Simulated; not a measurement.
# The band structure of 1T-MgBr₂ monolayer

1T-MgBr₂ monolayer, with a = 3.774 Å in the plane. These bands were calculated with the PBEsol functional (a plane-wave cutoff of 420 eV and 12 × 12 × 1 k-points). Zero is the top of the valence band.

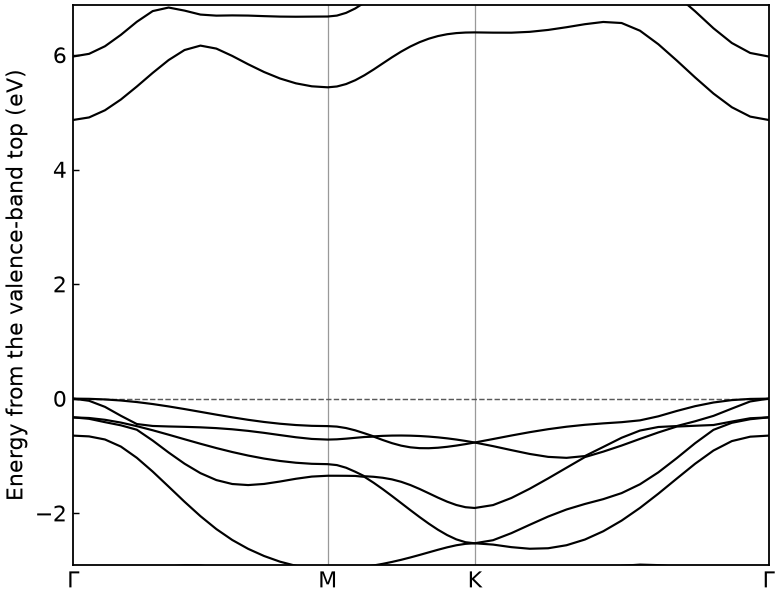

## Exercises

1. Where on the path does the valence band peak?
2. Where is the bottom of the conduction band?
3. Is the gap on this path direct, and how large is it?

## Answers

1. At Γ.
2. At Γ.
3. Direct, 4.87 eV.

PBEsol as a rule gives too small a gap, so the measured one is probably larger. Spin–orbit coupling isn't included.

Measured cost: 9.7 s on 4 threads of Intel Xeon Platinum 8488C (Sapphire Rapids), shared host (SCF, bands and DOS, PBEsol-D3(BJ), MgBr2, 3 atoms, k-mesh 12×12×1, cutoff 420 eV).
